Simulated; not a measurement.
## Run report: C₂H₃NSe, single-point calculation

System: C₂H₃NSe, multiplicity 3, SMILES C[Se]C#N.
Method: UKS B3LYP5/def2-TZVP.

The geometry comes from this level: PBE0-D4/def2-TZVP.

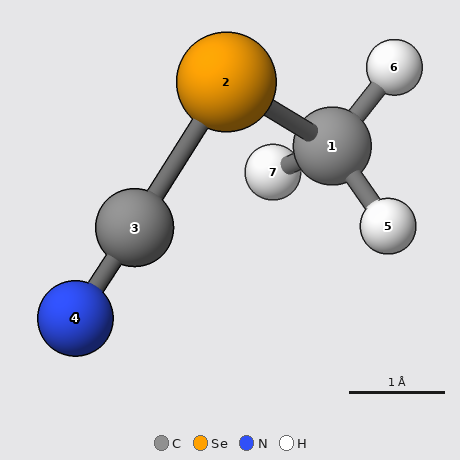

The structure as given in the input (ball-and-stick view, seen at a tilt; atoms are numbered from 1 in the order of the input). Bond lengths as drawn: C–H 1.09 Å, C–N 1.15 Å and C–Se 1.83 to 1.95 Å.

### Input
```yaml
crystal:
  periodic: [true, true, true]
  atoms:
    - {symbol: C, position_ang: [-0.645385, 0.741782, -0.239941]}
    - {symbol: Se, position_ang: [0.723142, 0.345525, 1.090100]}
    - {symbol: C, position_ang: [1.173417, -1.303941, 0.440303]}
    - {symbol: N, position_ang: [1.474844, -2.347472, 0.048744]}
    - {symbol: H, position_ang: [-0.199220, 0.760775, -1.230568]}
    - {symbol: H, position_ang: [-1.023135, 1.729549, 0.021912]}
    - {symbol: H, position_ang: [-1.442362, 0.005881, -0.176349]}
basis:
  gaussian: {orbitals: def2-TZVP, fitting: {mean_field: cc-pVTZ-jkfit}}
magnetization: {spin_polarized: true, initial_magnetization: 2}
hamiltonian: {xc: {name: B3LYP5}}
```

Launch command:
```bash
dft run in.yaml --threads 2 --pin off --events-out ev --progress --plain --max-ram 4352MiB
```

### What the program printed
```
Error: YAML parse error: error: line 2 column 3: crystal: missing field `lattice` (a structure is typed as `lattice` and `atoms`, a molecule's as `atoms` in Å alone, or read from a run's directory, `checkpoint`)
 --> <input>:2:3
  |
1 | crystal:
2 |   periodic: [true, true, true]
  |   ^ crystal: missing field `lattice` (a structure is typed as `lattice` and `atoms`, a molecule's as `atoms` in Å alone, or read from a run's directory, `checkpoint`)
3 |   atoms:
4 |     - {symbol: C, position_ang: [-0.645385, 0.741782, -0.239941]}
  |
```

### What the run reported

| quantity | value |
| --- | --- |
| outcome | refused by the program |
| hardware | 2 threads of Arm Neoverse V2, 23 GiB of memory available, shared host |

### Diagnosis

A setting was made wrong on purpose: periodic. The program refused the input: “YAML parse error: error: line 2 column 3: crystal: missing field `lattice` (a structure is typed as `lattice` and `atoms`, a molecule's as `atoms` in Å alone, or read from a run's directory, `checkpoint`) --> <input>:2:3 | 1 | crystal: 2 | periodic: [true, true, true] | ^ crystal: missing field `lattice` (a structure …”

The run behind this (7 atoms in its input) lasted 0.05 s of wall time on 2 threads of Arm Neoverse V2. The machine was shared, so the time is rough. The program was a development build.
